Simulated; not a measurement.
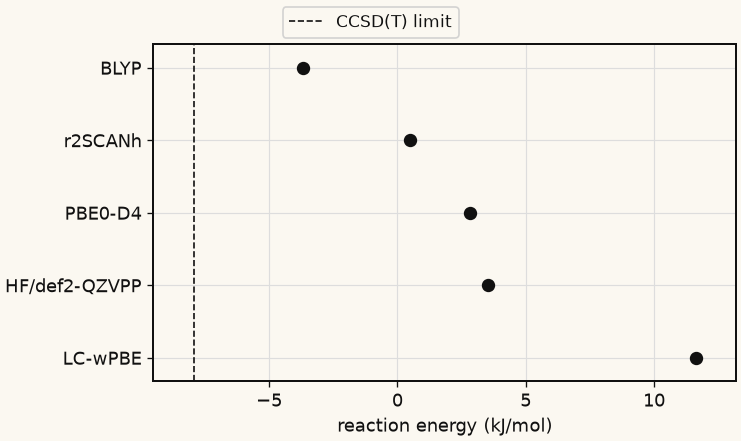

Electronic reaction energy of TiClF₃ ([F][Ti]([F])([F])[Cl]) + AlSiNH₅Cl ([SiH3][NH][AlH][Cl]) → TiCl₂F₂ ([F][Ti]([F])([Cl])[Cl]) + AlSiNH₅F ([F][AlH][NH][SiH3]) (SMILES in brackets) at several levels (functionals in def2-TZVPP unless a basis is named), isolated molecules at PBE0-D4 triple-zeta geometries, minima by their frequencies, no zero-point or thermal terms. The line is frozen-core CCSD(T) at the basis limit (MP2 extrapolated from triple and quadruple zeta, plus CCSD(T) less MP2 in a smaller set). No dispersion term is added to BLYP, r2SCANh and LC-wPBE. The limit lies 4.2 kJ/mol from CCSD(T)/def2-TZVPP, so the line itself is uncertain by a part of that.

What range do the values span, the line included?

Answer. From −7.9 kJ/mol (CCSD(T) limit) to 11.6 kJ/mol (LC-wPBE).

Give the values.

Answer.
```tsv
level	kJ/mol	less CCSD(T) limit
BLYP	−3.7	4.3
r2SCANh	0.5	8.4
PBE0-D4	2.8	10.8
HF/def2-QZVPP	3.5	11.5
LC-wPBE	11.6	19.6
CCSD(T) limit	−7.9	0.0
```

Note: no scalar relativity up to krypton; outer-core shells are correlated without core-valence functions, which makes the correlated values less sure; one conformer of each flexible molecule.
